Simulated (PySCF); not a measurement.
**BF$_{2}$H$_{3}$Si (SMILES FB(F)[SiH3]): density, localisation and related maps**

Input file:

```
{"job": {"kind": "nmr", "xc": "PBE0", "basis": "pcSseg-1"}, "charge": 0, "multiplicity": 1}
F      1.686538    -1.310994     0.389228
B      1.178646    -0.133842     0.074783
F      2.044802     0.836671    -0.142721
Si    -0.836577     0.114967    -0.064708
H     -1.488898    -0.366950     1.191320
H     -1.202606     1.542988    -0.297734
H     -1.347381    -0.713862    -1.201037
```

Launched as:

```sh
OMP_NUM_THREADS=1 python probes_run.py task.json out
```

Geometry: PBE0-D3(BJ)/def2-SVP.

Computed with PySCF 2.14.0, PBE0/pcSseg-1, SCF density, gas phase, non-relativistic.

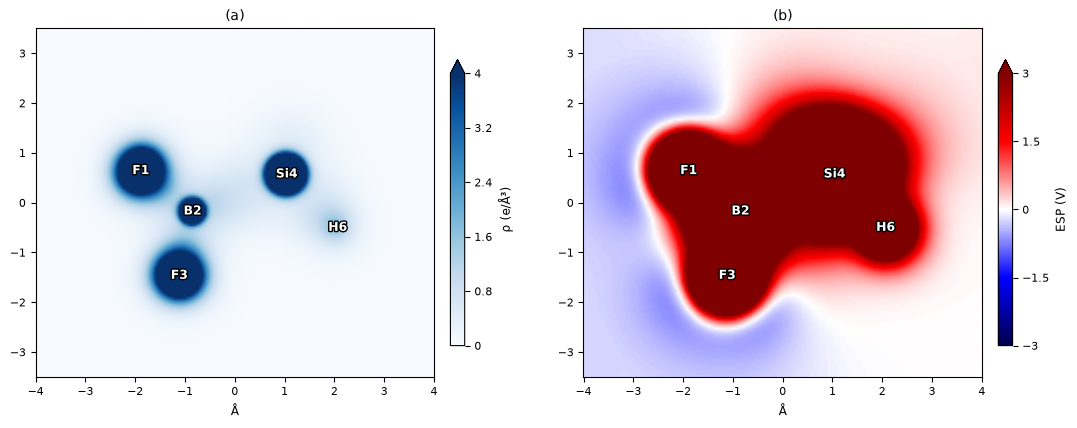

Figure 1. (a) total electron density; (b) molecular electrostatic potential on the plane of atoms F1, B2 and F3.

What do the fields say about this system?

Answer.
- The section cuts through F, B, Si and H sites.
- B–F (1.32 Å): the density is about 2.3 e/Å³ at the midpoint.
- Si–B (2.04 Å): the density is about 0.79 e/Å³ at the midpoint.
- Si–H (1.49 Å): ρ is about 0.77 e/Å³ halfway.
- In this plane, outside the dense part of the molecule, the potential is most negative (−0.7 V) near F1.

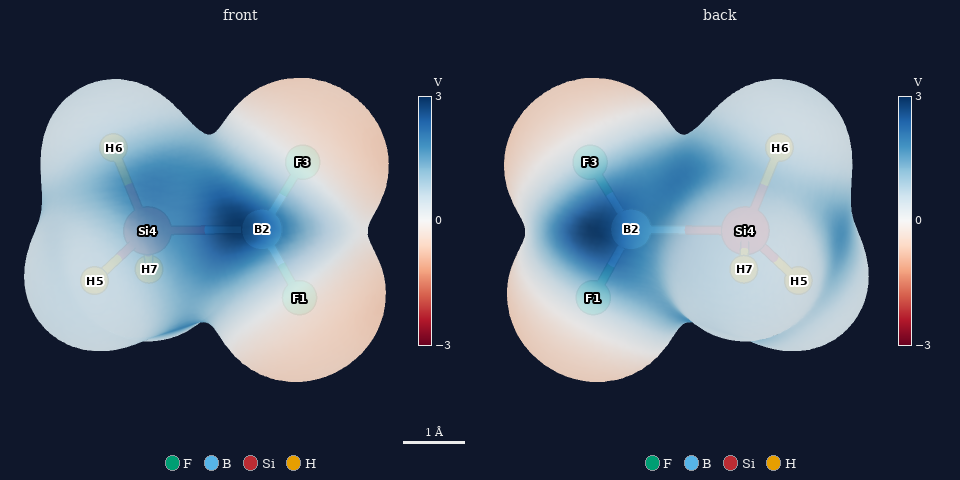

Figure 2. The molecular electrostatic potential painted on the density surface at 0.004 e/bohr³, seen from the front and from behind; red is negative and blue positive.

Where is the surface potential most negative and most positive?

Answer. The most negative region (about −0.6 V) lies over F1 and F3, the most positive (about +2.9 V) over B2.

The PBE0/pcSseg-1 NMR shielding run behind this (7 atoms in its input) took 6.1 s (wall time) on one thread of Arm Neoverse V1, with a peak memory of 0.41 GiB. The host was shared with other jobs.
